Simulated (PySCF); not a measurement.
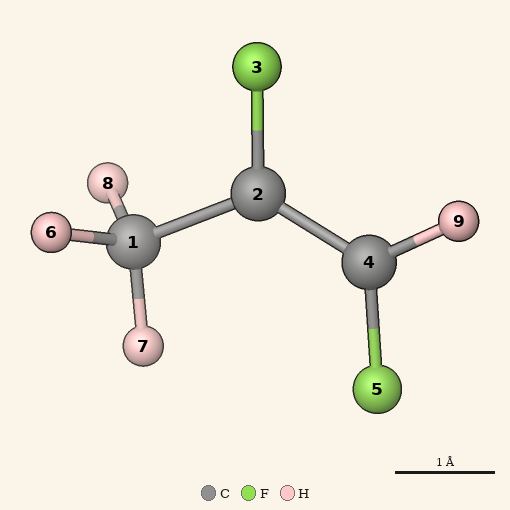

Orthographic view. Depth is shown by fading: the farther an atom, the more it takes the colour of the background. The computed structure is the end point of a PBE0-D3(BJ)/def2-SVP optimisation. No frequency run is at hand to confirm it as a minimum.

Write a Z-matrix (Å, degrees) in the order of the atom numbers, with these reference atoms: 2 to 1; 3 to 2, 1; 4 to 2, 3, 1; 5 to 4, 2, 3; 6 to 1, 2, 4; 7 to 1, 6, 2; 8 to 1, 7, 6; 9 to 4, 2, 3.

```
C  
C    1   1.480
F    2   1.338   1   115.0
C    2   1.333   3   117.9   1   179.9
F    4   1.334   2   121.1   3   180.0
H    1   1.102   2   110.5   4   120.1
H    1   1.097   6   109.0   2   121.3
H    1   1.102   7   109.1   6  -117.1
H    4   1.092   2   123.8   3     0.0
```

Timing: the PBE0-D3(BJ)/def2-SVP geometry optimisation behind this (9 atoms in its input) took 24 s of wall time on one thread of Arm Neoverse V1, with a peak memory of 0.38 GiB. The host was shared with other jobs.
